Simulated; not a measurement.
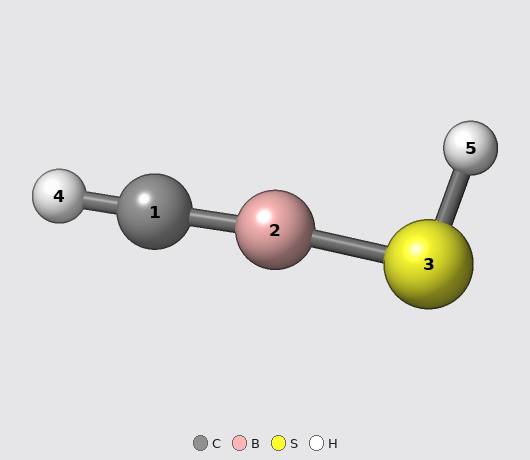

Numbered structure. Charge 0, doublet. The computed structure is the end point of a PBE0-D4/def2-TZVP optimisation. No frequency run is at hand to confirm it as a minimum.

What are the angles B2–C1–H4, C1–B2–S3, B2–S3–H5?

```tsv
angle	degrees
B2–C1–H4	179.4
C1–B2–S3	176.1
B2–S3–H5	97.3
```

Timing: the PBE0-D4/def2-TZVP relaxation behind this (5 atoms in its input) took 20 s (wall time) on 2 threads of Arm Neoverse V1. The host was shared, so the time is rough. The program was a development build.
